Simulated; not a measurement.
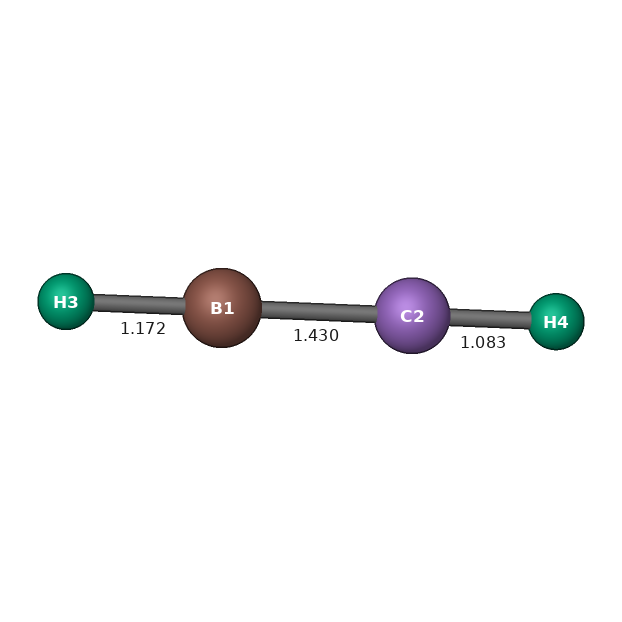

The numbers beside the sticks are distances in Å. Sticks don't show bond order. Charge +1, singlet. The computed structure is the end point of a PBE0-D4/def2-TZVP optimisation. No frequency run is at hand to confirm it as a minimum.

**Assign a bond order to each marked bond.**

B1–C2 double; B1–H3 single; C2–H4 single. This is one Lewis structure.

**Write the SMILES.**

B=[CH+]

Time and hardware: the PBE0-D4/def2-TZVP relaxation behind this (4 atoms in its input) took 23 s of wall time on 2 threads of Arm Neoverse V1. The host was shared with other jobs. The program was a development build.
